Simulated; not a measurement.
The Am³⁴⁺ ion in the configuration [Kr] 4d10 4f14 5s1. Computed with the in-house radial solver: Dirac Kohn-Sham, PBE, spin-unpolarised, spherical densities, finite nucleus.

```
Z 95
configuration [Kr] 4d10 4f14 5s1 5p0 6s0
relativity Dirac
functional pbe,pbe
spin unpolarised
j_filling average
nucleus finite rms 5.9048 fm
c 137.035999084
```

Wanted: the number of electrons inside radius r (solid) and the radial density 4πr²ρ (dashed).

The count levels off at 61 electrons. Half of them lie within 0.203 bohr, 90 % within 0.436 bohr and 99 % within 0.664 bohr. The radial density has minima at 0.0173, 0.0714 and 0.204 bohr, where the count stands at 2.1, 10.9 and 30.5; these part the shells that the density resolves.

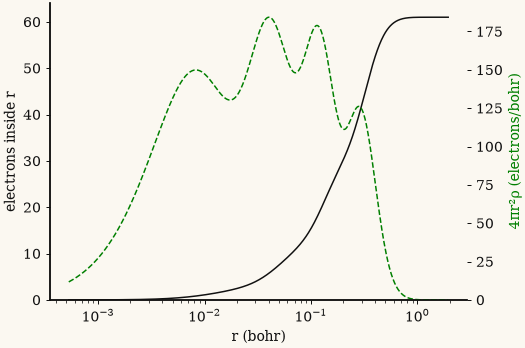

The run behind this needed 0.17 s on one thread (processor not recorded).
